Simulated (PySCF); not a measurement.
Run report: CH5FOSi, excited-state calculation

The run: excited-state calculation of CH5FOSi, SMILES F[SiH3].C=O. Method and program: TDDFT CAM-B3LYP/def2-SVPD, vertical, gas phase, core orbitals frozen in the response (PySCF 2.14.0).

The geometry comes from this level: PBE0-D3(BJ)/def2-SVPD.

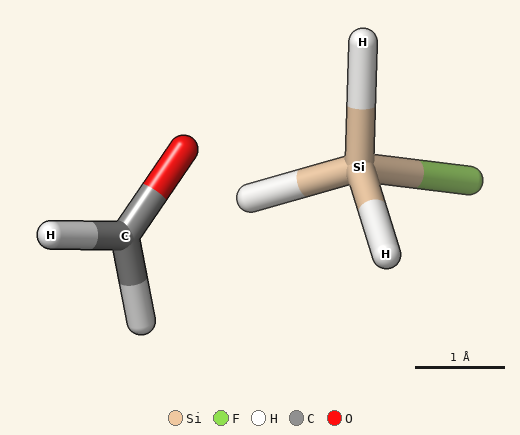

Fig. 1: The input geometry (stick view, seen at an oblique angle). Bond lengths as drawn: C–H 1.11 Å, C–O 1.20 Å, F–Si 1.65 Å and H–Si 1.48 to 1.49 Å.

Input:
```
{"job": {"kind": "uv", "xc": "CAM-B3LYP", "basis": "def2-SVPD", "nstates": 6, "ntriplets": 2}, "charge": 0, "multiplicity": 1, "parts": [{"atoms": "0-4", "charge": 0, "multiplicity": 1}, {"atoms": "5-8", "charge": 0, "multiplicity": 1}]}
Si    -0.375761    -0.053625    -0.043642
F      1.230522    -0.251686     0.292709
H     -0.522039     1.358295    -0.471375
H     -0.664867    -1.042739    -1.116717
H     -1.074048    -0.372755     1.230575
C     -3.670732    -0.734916    -0.419677
O     -2.959871     0.222953    -0.564448
H     -4.767340    -0.675768    -0.593760
H     -3.263379    -1.722160    -0.102441
```

The first line tells a small driver script what to run in PySCF; the rest is the geometry in Å.

Run on 1 CPU thread, shared host.

Command:
```bash
OMP_NUM_THREADS=1 python <driver script> task.json out
```

Log:
```
coarse grid: 7984 points
cycle   1  E = -505.1641611229  dE =  6.202e-02  |g| = 8.539e-01  |ddm| = 3.285e+00
cycle   2  E = -504.9394803827  dE =  2.247e-01  |g| = 1.436e+00  |ddm| = 1.640e+00
cycle   3  E = -505.3101783159  dE = -3.707e-01  |g| = 9.005e-02  |ddm| = 9.247e-01
cycle   4  E = -505.3109903929  dE = -8.121e-04  |g| = 6.686e-02  |ddm| = 9.981e-02
cycle   5  E = -505.3117346257  dE = -7.442e-04  |g| = 7.520e-03  |ddm| = 4.796e-02
cycle   6  E = -505.3117483318  dE = -1.371e-05  |g| = 2.143e-03  |ddm| = 1.370e-02
cycle   7  E = -505.3117495990  dE = -1.267e-06  |g| = 5.583e-04  |ddm| = 3.229e-03
final grid: 72808 points
cycle   8  E = -505.3840144568  dE = -8.497e-06  |g| = 1.565e-03  |ddm| = 2.143e-02
cycle   9  E = -505.3840140028  dE =  4.540e-07  |g| = 2.321e-03  |ddm| = 3.153e-03
cycle  10  E = -505.3840149569  dE = -9.541e-07  |g| = 1.753e-04  |ddm| = 1.492e-03
cycle  11  E = -505.3840149620  dE = -5.166e-09  |g| = 1.178e-04  |ddm| = 2.288e-04
cycle  12  E = -505.3840149644  dE = -2.382e-09  |g| = 2.924e-05  |ddm| = 1.059e-04
cycle  13  E = -505.3840149646  dE = -1.650e-10  |g| = 6.388e-06  |ddm| = 3.040e-05
converged SCF energy = -505.3840149646

Static polarisability (au): isotropic 46.392, principal 39.807 44.827 54.541

Singlet excitations
state   eV       nm        f      main configurations
  1   4.1435    299.2   0.00002   H->L 0.98
  2   7.0894    174.9   0.00453   H-1->L 0.98
  3   7.2217    171.7   0.00223   H-2->L 0.97
  4   7.9533    155.9   0.03460   H->L+1 0.85, H->L+2 0.12
  5   8.6076    144.0   0.03023   H-2->L+2 0.64, H-2->L+1 0.15
  6   8.6102    144.0   0.03776   H-1->L+2 0.67, H-1->L+1 0.18

Triplet excitations (Tamm-Dancoff, eV): 3.5001 5.8888

== part 1 alone, relaxed ==
coarse grid: 4576 points
cycle   1  E = -390.9082504926  dE = -1.687e-01  |g| = 4.930e-01  |ddm| = 2.040e+00
cycle   2  E = -390.8774483002  dE =  3.080e-02  |g| = 6.960e-01  |ddm| = 8.691e-01
cycle   3  E = -390.9537848675  dE = -7.634e-02  |g| = 2.621e-02  |ddm| = 4.289e-01
cycle   4  E = -390.9539535751  dE = -1.687e-04  |g| = 6.067e-03  |ddm| = 6.468e-02
cycle   5  E = -390.9539639532  dE = -1.038e-05  |g| = 4.914e-04  |ddm| = 1.624e-02
cycle   6  E = -390.9539640258  dE = -7.258e-08  |g| = 8.071e-05  |ddm| = 1.636e-03
final grid: 39648 points
cycle   7  E = -391.0008988474  dE = -1.676e-06  |g| = 8.194e-04  |ddm| = 6.089e-03
cycle   8  E = -391.0008987957  dE =  5.173e-08  |g| = 1.024e-03  |ddm| = 1.136e-03
cycle   9  E = -391.0008989564  dE = -1.607e-07  |g| = 4.003e-05  |ddm| = 6.079e-04
cycle  10  E = -391.0008989569  dE = -4.650e-10  |g| = 5.618e-06  |ddm| = 7.554e-05
converged SCF energy = -391.0008989569

Static polarisability (au): isotropic 28.624, principal 27.305 29.282 29.284

Singlet excitations
state   eV       nm        f      main configurations
  1   8.0703    153.6   0.00517   H-1->L 0.78, H->L 0.18
  2   8.0710    153.6   0.00526   H->L 0.78, H-1->L 0.18
  3   9.4545    131.1   0.13502   H-1->L+1 0.82, H->L+1 0.13
  4   9.4548    131.1   0.13479   H->L+1 0.82, H-1->L+1 0.13
  5   9.4798    130.8   0.00000   H-1->L+2 0.39, H->L+3 0.39, H->L+2 0.10
  6  10.1931    121.6   0.01149   H->L+2 0.40, H-1->L+3 0.39, H-1->L+2 0.10

Triplet excitations (Tamm-Dancoff, eV): 7.5149 7.5156

== part 2 alone, relaxed ==
coarse grid: 3416 points
cycle   1  E = -114.2372764961  dE =  1.951e-01  |g| = 7.273e-01  |ddm| = 2.151e+00
cycle   2  E = -114.0098993425  dE =  2.274e-01  |g| = 1.338e+00  |ddm| = 1.256e+00
cycle   3  E = -114.3501011666  dE = -3.402e-01  |g| = 3.195e-02  |ddm| = 8.213e-01
cycle   4  E = -114.3503216394  dE = -2.205e-04  |g| = 1.233e-02  |ddm| = 3.919e-02
cycle   5  E = -114.3503539682  dE = -3.233e-05  |g| = 3.827e-03  |ddm| = 1.248e-02
cycle   6  E = -114.3503575845  dE = -3.616e-06  |g| = 1.070e-03  |ddm| = 4.335e-03
final grid: 33160 points
cycle   7  E = -114.3762806457  dE = -5.152e-06  |g| = 2.481e-03  |ddm| = 1.574e-02
cycle   8  E = -114.3762787972  dE =  1.848e-06  |g| = 4.102e-03  |ddm| = 4.092e-03
cycle   9  E = -114.3762818285  dE = -3.031e-06  |g| = 8.166e-05  |ddm| = 2.359e-03
cycle  10  E = -114.3762818307  dE = -2.233e-09  |g| = 4.891e-05  |ddm| = 1.536e-04
cycle  11  E = -114.3762818313  dE = -6.292e-10  |g| = 1.082e-05  |ddm| = 6.022e-05
converged SCF energy = -114.3762818313

Static polarisability (au): isotropic 17.442, principal 12.755 17.604 21.968

Singlet excitations
state   eV       nm        f      main configurations
  1   3.9878    310.9   0.00000   H->L 0.99
  2   7.4531    166.4   0.02874   H->L+1 0.97
  3   8.8921    139.4   0.06052   H->L+3 0.94
  4   9.0103    137.6   0.10712   H->L+2 0.99
  5   9.2101    134.6   0.00031   H-2->L 0.98
  6   9.5343    130.0   0.00000   H->L+4 0.99

Triplet excitations (Tamm-Dancoff, eV): 3.3243 5.9679
```

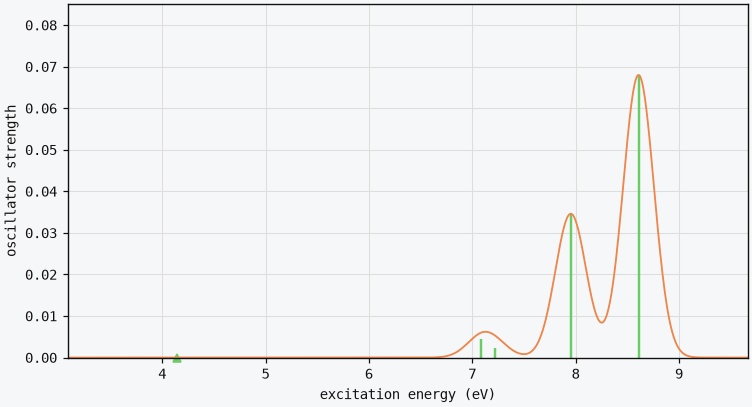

Fig. 2: Computed excitations as sticks (degenerate states added up, dark ones marked on the axis), with a Gaussian envelope of 0.35 eV full width at half maximum, scaled to the tallest. Of the 6 states the lowest lies at 4.14 eV (f = 0.000); the strongest line is at 8.61 eV, or 144 nm (f = 0.068, summed over 2 states that lie within 0.004 eV).

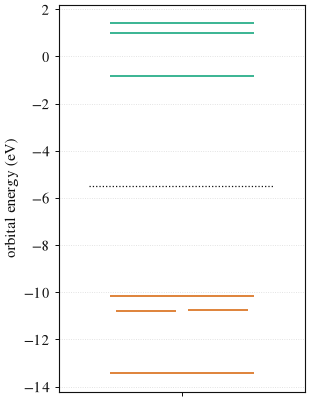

Fig. 3: Orbital energies near the frontier; the dotted line parts filled from empty levels, and levels within 0.02 eV of each other stand side by side. Highest filled −10.16 eV, lowest empty −0.85 eV, 9.31 eV apart.

Results in brief:

```tsv
quantity	value
outcome	converged
total energy	−505.384015 hartree
HOMO	−10.16 eV
LUMO	−0.85 eV
dipole moment	4.63 D
mean polarisability	46.39 a.u.
lowest singlet excitation	4.14 eV
wall time	13 s
peak memory	0.62 GiB
```

Hardware: one thread of Arm Neoverse V2. The machine was shared with other jobs.
